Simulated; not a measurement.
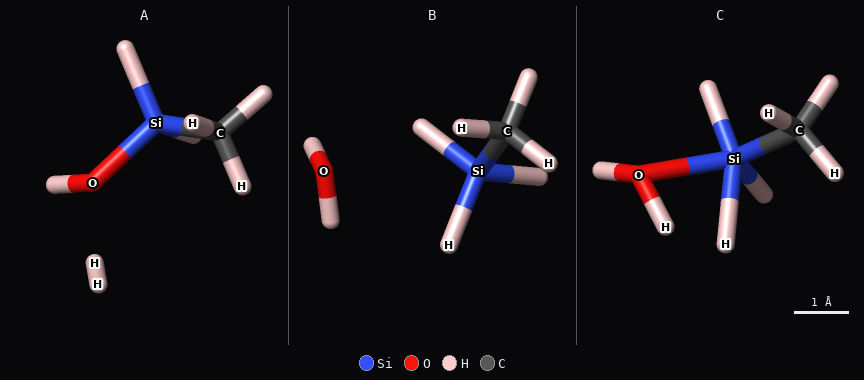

Three geometries of CH$_{8}$OSi: a saddle point and the two minima that it joins, in shuffled order. A stick model, seen from a free direction. Sticks join atoms that are closer than about 1.2 times the sum of their covalent radii (a little more with hydrogen).

Stationary points at PBE0-D4/def2-TZVP, single-point energies with CCSD(T)/CBS (def2-TZVPP where no basis is named). The energies are electronic, without zero-point or thermal terms, and both ends are the minima reached downhill from the saddle, with any fragments still in contact. CCSD(T)/CBS stands for a frozen-core estimate: MP2 correlation extrapolated from def2-TZVPP and def2-QZVPP, CCSD(T) minus MP2 from the smaller set.

### Which frame is the transition state, what reaction does it lead through, and what barrier is to be expected?

Frame C is the saddle point. Counted by bonded pieces, A holds CH₆OSi + H₂ and B holds CH₆Si + H₂O. From A over the saddle to B, bonds form: H–Si (4.37 → 1.76 → 1.49 Å), H–O (2.59 → 1.11 → 0.96 Å). Bonds break: O–Si (1.65 → 1.89 → 3.37 Å), H–H (0.75 → 1.17 → 2.60 Å). The saddle has one imaginary mode, 1126i cm⁻¹. With CCSD(T)/CBS the barrier is 57.1 kcal/mol from A and 41.4 kcal/mol from B, and B lies 15.7 kcal/mol above A.

Time and hardware: 3 of the runs behind this (PBE0-D4/def2-TZVP vibrational analysis; inputs of 11 atoms) took 94 s to 1.7 min of wall time each, on 4 threads of Intel Xeon Platinum 8259CL. Launch command: `dft run in.yaml --threads 4 --pin off --events-out ev --progress --plain --max-ram 9574MiB`. The hosts were shared, so the times are rough. The program was a development build.
